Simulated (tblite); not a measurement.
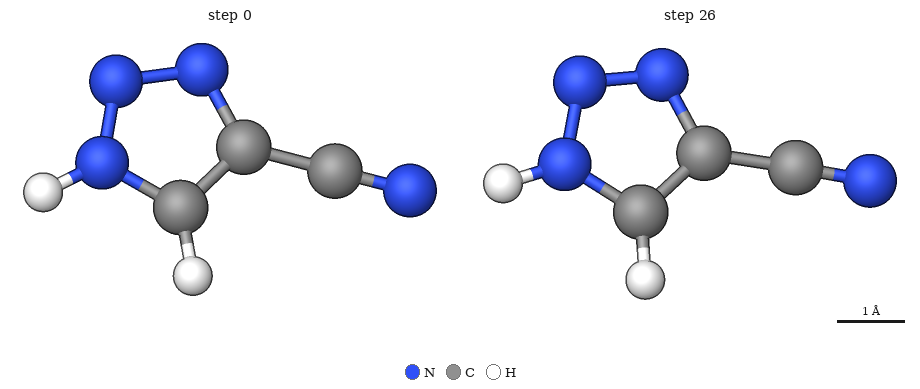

The structure of C3H2N4 before (left) and after (right) a relaxation, at one scale.

Style: ball-and-stick. Shown at a tilt.

Method: GFN2-xTB geometry optimisation, gas phase in tblite. 

### Describe what moved and what it gained.

After 26 geometry steps the energy has fallen by 7.03 kcal/mol. The largest move after the best rigid fit is that of an N atom, 0.15 Å. Largest moves by element: N 0.15 Å, H 0.14 Å, C 0.09 Å. Near-neighbour distances that change, for instance: N–N 1.334 → 1.265 Å, H–N 1.041 → 1.009 Å, C–N 1.170 → 1.145 Å, C–H 1.091 → 1.069 Å. Among the angles between lasting bonds that change: N–N–H 129.6° → 121.2°, C–C–C 122.0° → 128.5°, C–N–H 122.2° → 128.5°.
